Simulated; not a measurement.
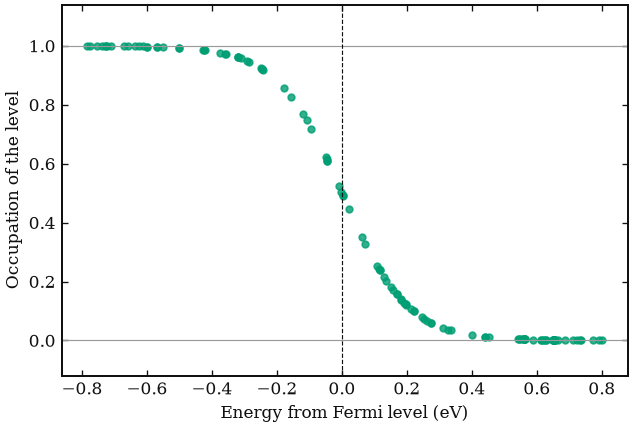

Occupations of the one-electron levels of the k mesh against their energy, from a run on LiBe, space group P6_3/mmc (No. 194), 4 atoms in the cell, with the program.

Question: Name the smearing function and its width.

Answer: Fermi-Dirac smearing with a width of 0.1 eV. The occupations stay between 0 and 1 and have long exponential tails; the slope at the Fermi level is 1/(4 × width).

Timing: the run behind this (4 atoms in its input) took 81 s (wall time) on one thread of Arm Neoverse V2. The host was shared, so the time is rough. The program was a development build.
